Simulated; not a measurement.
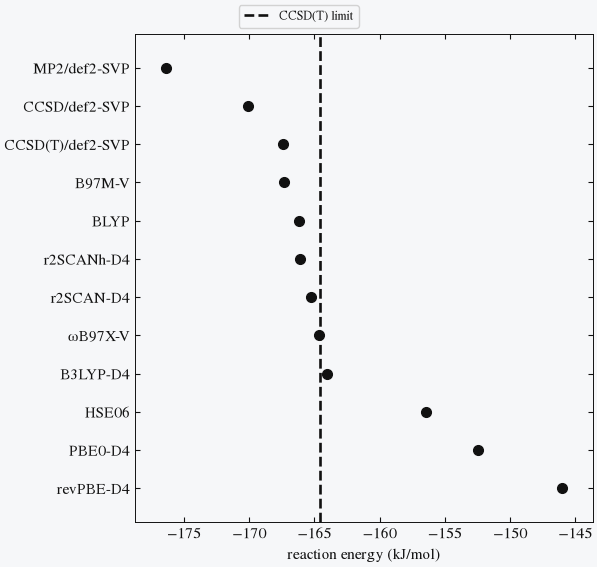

Electronic reaction energy of C₂H₈AlClSi (C[SiH2][AlH][CH2]Cl) + HCl (Cl) → CH₃AlCl₂ (Cl[CH2][AlH][Cl]) + CH₆Si (C[SiH3]) (SMILES in brackets) at several levels (functionals in def2-TZVPP unless a basis is named), isolated molecules at PBE0-D4 triple-zeta geometries, minima by their frequencies, no zero-point or thermal terms. The line is frozen-core CCSD(T) at the basis limit (MP2 extrapolated from triple and quadruple zeta, plus CCSD(T) less MP2 in a smaller set). No dispersion term is added to BLYP and HSE06. The distance of MP2/def2-SVP, CCSD/def2-SVP and CCSD(T)/def2-SVP to the limit includes basis error.

### Which level comes closest to the line (CCSD(T) limit), and which misses most?

Closest ωB97X-V (−164.7 kJ/mol), against −164.6 kJ/mol; farthest revPBE-D4 (−146.1 kJ/mol).

### Give the values.

```tsv
level	kJ/mol	less CCSD(T) limit
MP2/def2-SVP	−176.4	−11.8
CCSD/def2-SVP	−170.1	−5.5
CCSD(T)/def2-SVP	−167.4	−2.9
B97M-V	−167.3	−2.7
BLYP	−166.2	−1.6
r2SCANh-D4	−166.1	−1.5
r2SCAN-D4	−165.3	−0.7
ωB97X-V	−164.7	−0.1
B3LYP-D4	−164.0	0.5
HSE06	−156.5	8.1
PBE0-D4	−152.4	12.2
revPBE-D4	−146.1	18.5
CCSD(T) limit	−164.6	0.0
```

Note: one conformer of each flexible molecule.
